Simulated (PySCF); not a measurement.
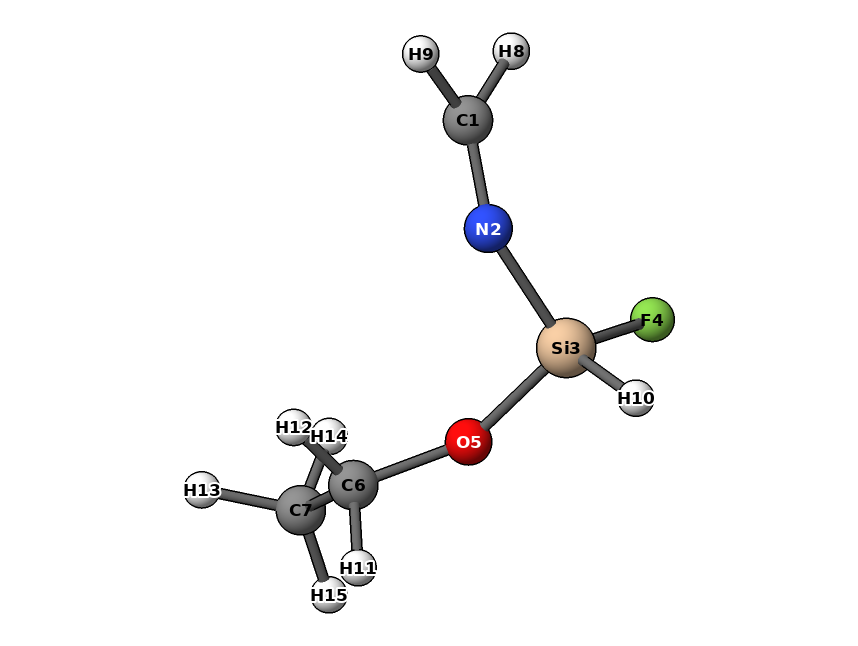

The questions are on isotropic NMR shieldings of the C atoms. Geometry: a frame of a GFN2-xTB molecular-dynamics simulation, not a minimum. Level of theory: GIAO PBE0/pcSseg-1 NMR shielding, non-relativistic, gas phase (PySCF 2.14.0).

List the isotropic NMR shieldings of the C atoms.

```
atom  σ (ppm)
  C1     15.2
  C6    128.5
  C7    169.5
```

Timing: the PBE0/pcSseg-1 NMR shielding run behind this (15 atoms in its input) needed 56 s on one thread (processor not recorded).
